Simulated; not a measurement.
## Geometry relaxation of AlPNH6F

The run: geometry relaxation of AlPNH6F. Method and program: RKS PBE0/6-31G*.

The input holds or restrains some coordinates. It belongs to a series of runs on one base structure; here: pulled along the bonds that form and break, towards end A. Figures and captions count atoms from 1; the log counts them from 0 in places.

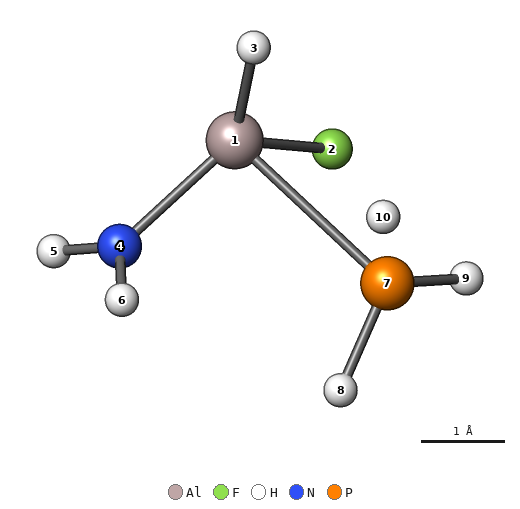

Figure 1. The starting structure (ball-and-stick view, seen at a tilt; atoms are numbered from 1 in the order of the input). Sticks mark near contacts.

Input
```yaml
crystal:
  periodic: [false, false, false]
  atoms:
    - { symbol: Al, position_ang: [0.0, 0.0, 0.0] }
    - { symbol: F, position_ang: [0.0, 0.0, 2.04] }
    - { symbol: H, position_ang: [1.351, 0.0, -0.78] }
    - { symbol: "N", position_ang: [-1.6627, 0.0, -0.96] }
    - { symbol: H, position_ang: [-2.3316, -0.8164, -0.8614] }
    - { symbol: H, position_ang: [-1.9118, 0.8164, -1.5886] }
    - { symbol: P, position_ang: [-0.3227, 2.427, 0.8135] }
    - { symbol: H, position_ang: [-1.6424, 2.8563, 0.5127] }
    - { symbol: H, position_ang: [-0.1141, 2.4883, 2.2168] }
    - { symbol: H, position_ang: [-0.158, 1.1887, 1.9406] }
basis:
  gaussian: { orbitals: "6-31G*" }
hamiltonian:
  xc: pbe0
relax:
  f_tol: 0.15
  max_steps: 25
  restrain:
    - { distance: [0, 6], at: 3.48, k: 30.0 }
    - { distance: [9, 1], at: 2.12, k: 30.0 }
    - { distance: [0, 1], at: 1.69, k: 30.0 }
    - { distance: [9, 6], at: 1.42, k: 30.0 }
```

Launched with:
```bash
dft run input.yaml --threads 1 --pin off --max-ram 2048MiB --backend cpu --events-out ev --progress --plain --runs-dir out
```

Output
```
The last accepted step is kept in [file] (removed where the run ends without a failure and the disk answers)
Engine: dft, aarch64-unknown-linux-gnu
Functional definition: PBE0
  parameter a = 0.25
  parameter kappa = 0.804
  parameter beta = 0.06672455060314922
  exchange = (1 - a)*pbe_x(kappa = kappa, mu = beta*pi^2/3) + a*exact_x
  correlation = pbe_c(beta = beta)
847 factors; integrals over basis functions are off by at most 7.3e-4 eV
mean field evaluation 1: about -20170.3480 eV, gradient 5.8e1 eV
mean field evaluation 2: about -20141.6735 eV, gradient 1.1e2 eV
mean field evaluation 4: about -20176.8839 eV, gradient 1.0e1 eV
mean field evaluation 8: about -20177.0640 eV, gradient 1.4e-1 eV
mean field evaluation 16: about -20177.0641 eV, gradient 4.0e-5 eV
mean field -20177.06407490 eV, -741.4934282473 hartree, gradient 4.0e-5 eV, S^2 0.000000; 0 other end points of the search recorded, 0 dependent functions left out
the calculation of the forces begins
reference -20177.06410973 eV, -741.4934295273 hartree; 25, 25 occupied and 55, 55 virtual orbitals, 847 factors
relax step   1: F+E_penalty+E_count = -20177.06407490 eV  Δ(F+E_penalty+E_count) = +0.000e0 eV  max|allowed force component| = 2.576e0 eV/Å  E_restraint = 27.62802415 eV  max|allowed force component, restraints' pulls added| = 3.149e1 eV/Å  Δτ_max = 0.0000 Å  (26 SCF iters, accepted)
  distance Al 0 - P 6 = 2.5800 Å
  distance H 9 - F 1 = 1.2033 Å
  distance Al 0 - F 1 = 2.0400 Å
  distance H 9 - P 6 = 1.6825 Å
these checks for a lower state are left out or cut short: starts, cluster_reference, orbital_swaps, neighbouring_geometries, increment
847 factors; integrals over basis functions are off by at most 8.2e-4 eV
mean field -20177.06784271 eV, -741.4935667119 hartree, gradient 1.4e-5 eV, S^2 0.000000; 0 other end points of the search recorded, 0 dependent functions left out
[... from here on the field's lines of each further geometry are left out, up to the last ...]
relax step   2: F+E_penalty+E_count = -20177.06784271 eV  Δ(F+E_penalty+E_count) = -3.768e-3 eV  max|allowed force component| = 2.572e0 eV/Å  E_restraint = 11.22587249 eV  max|allowed force component, restraints' pulls added| = 2.168e1 eV/Å  Δτ_max = 0.1948 Å  (34 SCF iters, accepted)
relax step   3: F+E_penalty+E_count = -20177.46087537 eV  Δ(F+E_penalty+E_count) = -3.930e-1 eV  max|allowed force component| = 2.444e0 eV/Å  E_restraint = 2.86075795 eV  max|allowed force component, restraints' pulls added| = 8.807e0 eV/Å  Δτ_max = 0.1949 Å  (30 SCF iters, accepted)
relax step   4: F+E_penalty+E_count = -20178.39685145 eV  Δ(F+E_penalty+E_count) = -9.360e-1 eV  max|allowed force component| = 2.140e0 eV/Å  E_restraint = 0.18517010 eV  max|allowed force component, restraints' pulls added| = 2.279e0 eV/Å  Δτ_max = 0.1999 Å  (29 SCF iters, accepted)
relax step   5: F+E_penalty+E_count = -20179.37483286 eV  Δ(F+E_penalty+E_count) = -9.780e-1 eV  max|allowed force component| = 1.537e0 eV/Å  E_restraint = 0.04725871 eV  max|allowed force component, restraints' pulls added| = 1.847e0 eV/Å  Δτ_max = 0.1993 Å  (27 SCF iters, accepted)
relax step   6: F+E_penalty+E_count = -20179.92244168 eV  Δ(F+E_penalty+E_count) = -5.476e-1 eV  max|allowed force component| = 9.270e-1 eV/Å  E_restraint = 0.02527304 eV  max|allowed force component, restraints' pulls added| = 1.419e0 eV/Å  Δτ_max = 0.1950 Å  (27 SCF iters, accepted)
relax step   7: F+E_penalty+E_count = -20180.12840963 eV  Δ(F+E_penalty+E_count) = -2.060e-1 eV  max|allowed force component| = 4.389e-1 eV/Å  E_restraint = 0.01096156 eV  max|allowed force component, restraints' pulls added| = 4.841e-1 eV/Å  Δτ_max = 0.1999 Å  (28 SCF iters, accepted)
relax step   8: F+E_penalty+E_count = -20180.21816853 eV  Δ(F+E_penalty+E_count) = -8.976e-2 eV  max|allowed force component| = 9.321e-1 eV/Å  E_restraint = 0.00565112 eV  max|allowed force component, restraints' pulls added| = 9.321e-1 eV/Å  Δτ_max = 0.1954 Å  (26 SCF iters, accepted)
relax step   9: F+E_penalty+E_count = -20180.29087388 eV  Δ(F+E_penalty+E_count) = -7.271e-2 eV  max|allowed force component| = 4.395e-1 eV/Å  E_restraint = 0.00467794 eV  max|allowed force component, restraints' pulls added| = 3.841e-1 eV/Å  Δτ_max = 0.2000 Å  (27 SCF iters, accepted)
relax step  10: F+E_penalty+E_count = -20180.33293389 eV  Δ(F+E_penalty+E_count) = -4.206e-2 eV  max|allowed force component| = 4.296e-1 eV/Å  E_restraint = 0.00297093 eV  max|allowed force component, restraints' pulls added| = 1.641e-1 eV/Å  Δτ_max = 0.2000 Å  (27 SCF iters, accepted)
relax step  11: F+E_penalty+E_count = -20180.35461669 eV  Δ(F+E_penalty+E_count) = -2.168e-2 eV  max|allowed force component| = 4.022e-1 eV/Å  E_restraint = 0.00324193 eV  max|allowed force component, restraints' pulls added| = 1.267e-1 eV/Å  Δτ_max = 0.1999 Å  (25 SCF iters, accepted)
relax step  12: F+E_penalty+E_count = -20180.35322005 eV  Δ(F+E_penalty+E_count) = +1.397e-3 eV  max|allowed force component| = 5.636e-1 eV/Å  E_restraint = 0.00608658 eV  max|allowed force component, restraints' pulls added| = 6.504e-1 eV/Å  Δτ_max = 0.1951 Å  (26 SCF iters, rejected (line search))
the calculation of the forces begins
reference -20180.36134043 eV, -741.6146005204 hartree; 25, 25 occupied and 55, 55 virtual orbitals, 847 factors
relax step  13: F+E_penalty+E_count = -20180.36130451 eV  Δ(F+E_penalty+E_count) = -6.688e-3 eV  max|allowed force component| = 4.009e-1 eV/Å  E_restraint = 0.00268581 eV  max|allowed force component, restraints' pulls added| = 1.024e-1 eV/Å  Δτ_max = 0.0930 Å  (28 SCF iters, accepted)
```

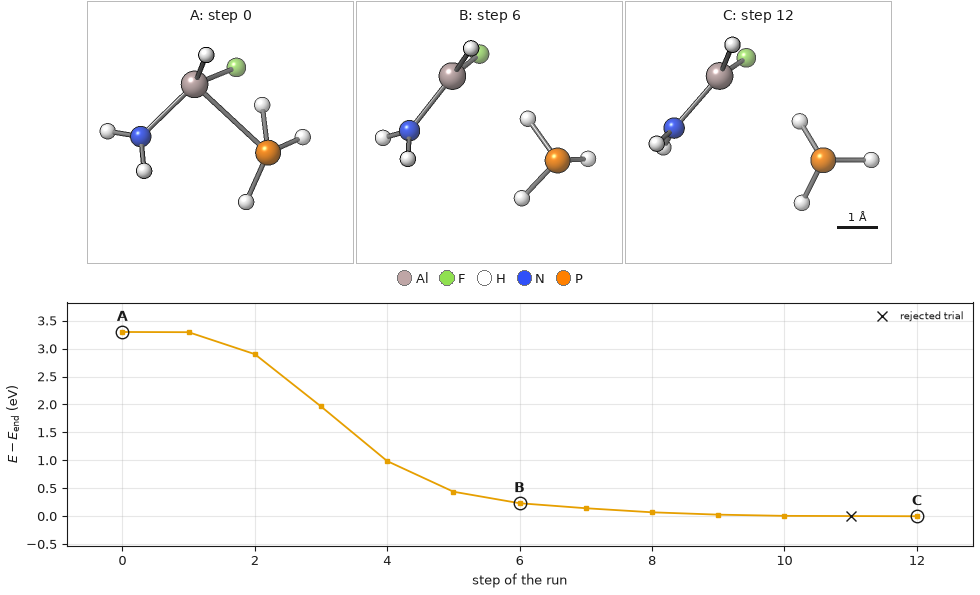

Figure 2. Frames of the restrained relaxation (ball-and-stick view, seen at a tilt) above the curves, on which the letters mark them (the first geometry is step 0 here and step 1 in the log).

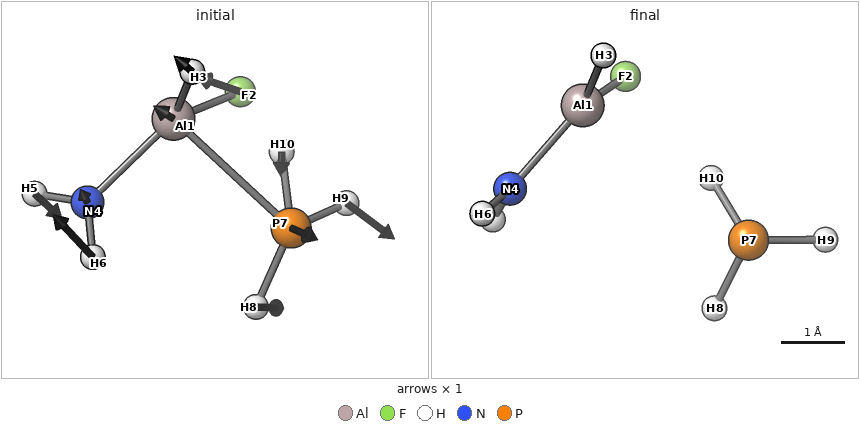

Figure 3. Before (left) and after (right) the restrained relaxation, at one scale (ball-and-stick view, seen at a tilt). The black arrows give the displacements, at true length. H6 moves most after the best rigid fit: 1.01 Å. Largest moves by element: H 1.01 Å, F 0.83 Å, P 0.55 Å, Al 0.41 Å, N 0.27 Å. Among the contacts that change: Al1–P7 2.580 → 3.478 Å, Al1–F2 2.040 → 1.678 Å, P7–H10 1.683 → 1.421 Å, Al1–N4 1.920 → 1.770 Å. Bonds break: Al1–P7 (2.58 → 3.48 Å). Among the angles that change: H9–P7–H10 49.9° → 94.1°, H8–P7–H10 117.1° → 94.6°, H8–P7–H9 109.4° → 94.4°. The energy falls by 3.297 eV in 12 geometry steps. The largest force component goes from 2.6 to 0.4 eV/Å. The line search rejected the trial step at point 11 (counted from 0) and went back. (Atoms are counted from 1 in the order of the input.)

```
  distance Al 0 - P 6 = 3.4779 Å
  distance H 9 - F 1 = 2.1249 Å
  distance Al 0 - F 1 = 1.6778 Å
  distance H 9 - P 6 = 1.4212 Å
847 factors; integrals over basis functions are off by at most 8.0e-4 eV
mean field -20180.36130451 eV, -741.6145992004 hartree, gradient 1.3e-5 eV, S^2 0.000000; 1 other end points of the search recorded, 0 dependent functions left out
the calculation of the forces begins
reference -20180.36134043 eV, -741.6146005204 hartree; 25, 25 occupied and 55, 55 virtual orbitals, 847 factors
Total energy: -20180.36134043 eV, -741.6146005204 hartree
Atom 0 at     0.043460    -0.338311    -0.221020 Å, force    -0.058035    -0.035909     0.350779 eV/Å
Atom 1 at    -0.019844    -0.560802     1.440764 Å, force     0.064704    -0.158981    -0.400933 eV/Å
Atom 2 at     1.433330    -0.337228    -0.965884 Å, force     0.008514     0.010147     0.005241 eV/Å
Atom 3 at    -1.509473    -0.217200    -1.062136 Å, force     0.013592    -0.005086     0.085538 eV/Å
Atom 4 at    -2.417201    -0.271789    -0.619830 Å, force     0.026820     0.001637    -0.025163 eV/Å
Atom 5 at    -1.603411    -0.038065    -2.051067 Å, force    -0.007774     0.006722    -0.051554 eV/Å
Atom 6 at    -0.389102     2.793143     1.228959 Å, force    -0.058349     0.077824     0.053863 eV/Å
Atom 7 at    -1.794656     2.995454     1.315540 Å, force     0.077163    -0.013619     0.004271 eV/Å
Atom 8 at    -0.109318     3.441767     2.465771 Å, force     0.001927    -0.032646    -0.101530 eV/Å
Atom 9 at    -0.426085     1.493332     1.802503 Å, force    -0.068563     0.149910     0.079486 eV/Å
Dipole moment:    -0.351192     0.039750    -0.187239 e Å
```

Trajectory as extended XYZ (Å, eV, eV/Å), 11 of the 13 frames kept, from step=1 to step=13
```
10
Properties=species:S:1:pos:R:3:forces:R:3 step=1 energy=-20177.06407
Al    0.0000    0.0000    0.0000   -2.5765   2.3438   0.3844
F     0.0000    0.0000    2.0400    0.3338  -0.7306  -1.2365
H     1.3510    0.0000   -0.7800    0.4668  -0.5695   0.2974
N    -1.6627    0.0000   -0.9600    0.8149  -1.0041   0.8737
H    -2.3316   -0.8164   -0.8614    0.8272   1.9675  -0.7315
H    -1.9118    0.8164   -1.5886    0.0921  -1.8878   1.1574
P    -0.3227    2.4270    0.8135    1.4228   0.8898  -1.4631
H    -1.6424    2.8563    0.5127   -0.2208  -0.4706   0.9528
H    -0.1141    2.4883    2.2168   -0.2382   0.9335   0.3719
H    -0.1580    1.1887    1.9406   -0.9220  -1.4721  -0.6064
10
Properties=species:S:1:pos:R:3:forces:R:3 step=2 energy=-20177.06784
Al   -0.0024   -0.1821    0.0151   -1.9404   2.5724   1.2235
F     0.0224   -0.1460    1.9439    0.0834  -1.1327  -2.4539
H     1.3561   -0.0125   -0.7735    0.1723  -0.5376   0.3123
N    -1.6494   -0.0159   -0.9476    1.0903  -0.7615   0.9280
H    -2.3285   -0.7984   -0.8713    0.3400   1.3347  -0.4929
H    -1.9050    0.7933   -1.5710    0.3104  -1.6465   1.0097
P    -0.3154    2.6066    0.8887    1.9616  -0.5255  -1.7224
H    -1.6566    2.8554    0.5293   -0.5967  -0.4018   1.1880
H    -0.1165    2.5091    2.2498   -0.4488   1.5786   1.8542
H    -0.1969    1.3508    1.8703   -0.9721  -0.4801  -1.8466
10
Properties=species:S:1:pos:R:3:forces:R:3 step=3 energy=-20177.46088
Al   -0.0092   -0.2999    0.0413   -1.3486   2.4439   0.6421
F     0.0432   -0.3121    1.8441   -0.1127  -0.9323  -2.3486
H     1.3537   -0.0206   -0.7669   -0.1354  -0.5650   0.4152
N    -1.6330   -0.0269   -0.9325    1.1217  -0.6892   0.9500
H    -2.3259   -0.7829   -0.8756    0.0456   0.9027  -0.3288
H    -1.8967    0.7706   -1.5569    0.4714  -1.3961   0.8722
P    -0.2965    2.7218    0.9281    1.5791  -0.3324  -1.8638
H    -1.6639    2.8478    0.5506   -0.2992  -0.3373   1.2692
H    -0.1267    2.5423    2.2835   -0.6466   2.0296   2.3124
H    -0.2373    1.5200    1.8178   -0.6753  -1.1240  -1.9198
10
Properties=species:S:1:pos:R:3:forces:R:3 step=5 energy=-20179.37483
Al   -0.0267   -0.3778   -0.0158   -0.5148   1.3088  -0.1207
F     0.0300   -0.5469    1.6587   -0.1329  -0.5733  -0.5623
H     1.3529   -0.0947   -0.7430    0.0138  -0.2733   0.0773
N    -1.5973   -0.0896   -0.8921    0.4852  -0.4963   0.4306
H    -2.3519   -0.7629   -0.8653   -0.1570   0.1931   0.0558
H    -1.8314    0.6807   -1.5154    0.3178  -0.3698   0.1115
P    -0.2228    2.8988    1.0019   -0.0344  -1.2024   0.7819
H    -1.6368    2.8514    0.7064    0.3492   0.1568   0.6074
H    -0.2492    2.8451    2.4376   -0.5050   1.5367   0.0721
H    -0.2591    1.5561    1.5606    0.1780  -0.2802  -1.4536
10
Properties=species:S:1:pos:R:3:forces:R:3 step=6 energy=-20179.92244
Al   -0.0335   -0.3686   -0.0465   -0.0053   0.6429   0.3560
F     0.0105   -0.6154    1.6176   -0.0962  -0.4289  -0.5580
H     1.3599   -0.1221   -0.7442    0.0469  -0.1264  -0.0127
N    -1.5853   -0.1196   -0.8891   -0.0558  -0.3199   0.0650
H    -2.3724   -0.7526   -0.8384   -0.0809   0.1393   0.1388
H    -1.7988    0.6411   -1.5226    0.2057  -0.1724  -0.0828
P    -0.2154    2.9060    1.0641   -0.1486  -0.9270   0.7566
H    -1.6232    2.8765    0.7740    0.2631   0.1196   0.3582
H    -0.3130    3.0188    2.4991   -0.2541   0.6232  -0.4254
H    -0.2211    1.4963    1.4196    0.1251   0.4495  -0.5955
10
Properties=species:S:1:pos:R:3:forces:R:3 step=7 energy=-20180.12841
Al   -0.0149   -0.3451   -0.0882    0.0550   0.2511   0.3453
F     0.0139   -0.6234    1.5668   -0.0823  -0.3388  -0.4360
H     1.3974   -0.1912   -0.7858   -0.0843  -0.0179  -0.0406
N    -1.5792   -0.1191   -0.9032   -0.0231  -0.2382   0.0852
H    -2.4324   -0.6249   -0.6968    0.0608   0.1780   0.1174
H    -1.7376    0.5313   -1.6588    0.0906  -0.1070  -0.1829
P    -0.2319    2.8967    1.1205    0.1309  -0.4389   0.1183
H    -1.6185    2.8401    0.8398   -0.1413   0.0945   0.0875
H    -0.3919    3.0998    2.5115   -0.1123   0.3753   0.1093
H    -0.1971    1.4961    1.4277    0.1059   0.2420  -0.2037
10
Properties=species:S:1:pos:R:3:forces:R:3 step=8 energy=-20180.21817
Al   -0.0088   -0.3362   -0.1209    0.1142   0.0220   0.4238
F    -0.0067   -0.6357    1.5300   -0.0356  -0.2486  -0.4123
H     1.3997   -0.2044   -0.8264   -0.0772   0.0199  -0.0527
N    -1.5723   -0.1521   -0.9300   -0.1449   0.5325  -0.9321
H    -2.4561   -0.5132   -0.5877    0.0964   0.2227  -0.0727
H    -1.6968    0.4024   -1.7999    0.0719  -0.8138   0.9290
P    -0.2371    2.8864    1.1759    0.1917  -0.0288  -0.1147
H    -1.6185    2.8359    0.8895   -0.1980   0.0126  -0.0041
H    -0.4288    3.1860    2.5435   -0.0179   0.1149   0.1532
H    -0.1670    1.4911    1.4596   -0.0005   0.1667   0.0826
10
Properties=species:S:1:pos:R:3:forces:R:3 step=9 energy=-20180.29087
Al   -0.0063   -0.3266   -0.1477    0.1112  -0.0474   0.4395
F    -0.0262   -0.6393    1.5007   -0.0323  -0.1803  -0.4041
H     1.4023   -0.1785   -0.8437   -0.0481  -0.0009  -0.0751
N    -1.5639   -0.1869   -0.9732   -0.1325   0.1605  -0.2390
H    -2.4610   -0.3757   -0.5343    0.1874   0.1237  -0.2020
H    -1.6727    0.2301   -1.8984   -0.0510  -0.2997   0.3841
P    -0.2456    2.8726    1.1962    0.0553   0.0206  -0.0464
H    -1.6412    2.8383    0.9528   -0.0779   0.0152   0.0177
H    -0.3918    3.2403    2.5590    0.0093   0.0449   0.0262
H    -0.1858    1.4860    1.5222   -0.0213   0.1634   0.0990
10
Properties=species:S:1:pos:R:3:forces:R:3 step=11 energy=-20180.35462
Al    0.0411   -0.3455   -0.2049   -0.0323  -0.0018   0.3684
F    -0.0110   -0.5926    1.4537    0.0521  -0.1580  -0.4022
H     1.4311   -0.3164   -0.9508   -0.0113  -0.0086  -0.0024
N    -1.5168   -0.1713   -1.0267    0.0451  -0.0349  -0.0397
H    -2.4220   -0.2686   -0.5882    0.0005   0.0190  -0.0066
H    -1.6150    0.0052   -2.0177   -0.0048  -0.0025   0.0372
P    -0.3640    2.8076    1.2107   -0.0217   0.0462   0.0838
H    -1.7766    2.9519    1.2354    0.0214   0.0042   0.0106
H    -0.1726    3.4073    2.4903    0.0043  -0.0440  -0.1256
H    -0.3866    1.4826    1.7316   -0.0532   0.1804   0.0764
10
Properties=species:S:1:pos:R:3:forces:R:3 step=12 energy=-20180.35322 accepted=F
Al    0.0576   -0.3558   -0.2324   -0.1046   0.0533   0.3842
F    -0.0149   -0.5484    1.4334    0.0913  -0.1902  -0.4240
H     1.4465   -0.3631   -0.9786    0.0161  -0.0127   0.0116
N    -1.4936   -0.2172   -1.0743   -0.0648  -0.0309   0.0462
H    -2.4044   -0.2472   -0.6318    0.1044  -0.0036  -0.0625
H    -1.5837   -0.0634   -2.0692   -0.0068   0.0036   0.0133
P    -0.4366    2.7700    1.2167   -0.2507   0.2033   0.5636
H    -1.8389    3.0280    1.4039    0.3905  -0.0147  -0.0598
H    -0.0291    3.4668    2.4200   -0.1773  -0.2844  -0.4900
H    -0.4950    1.4905    1.8459    0.0020   0.2763   0.0174
10
Properties=species:S:1:pos:R:3:forces:R:3 step=13 energy=-20180.36130
Al    0.0435   -0.3383   -0.2210   -0.0580  -0.0359   0.3508
F    -0.0198   -0.5608    1.4408    0.0647  -0.1590  -0.4009
H     1.4333   -0.3372   -0.9659    0.0085   0.0101   0.0052
N    -1.5095   -0.2172   -1.0621    0.0136  -0.0051   0.0855
H    -2.4172   -0.2718   -0.6198    0.0268   0.0016  -0.0252
H    -1.6034   -0.0381   -2.0511   -0.0078   0.0067  -0.0516
P    -0.3891    2.7931    1.2290   -0.0583   0.0778   0.0539
H    -1.7947    2.9955    1.3155    0.0772  -0.0136   0.0043
H    -0.1093    3.4418    2.4658    0.0019  -0.0326  -0.1015
H    -0.4261    1.4933    1.8025   -0.0686   0.1499   0.0795
```

Key numbers

| quantity | value |
| --- | --- |
| outcome | converged under the restraints of the input |
| total energy | −20180.3613 eV |
| mean-field energy | −20180.3613 eV |
| largest force (length of the vector) at the end, held atoms and coordinates included | 0.436 eV/Å |
| hardware | 1 thread of Arm Neoverse V2, 24 GiB of memory available, shared host |
| wall time | 55 s |
| peak memory | 0.16 GiB |
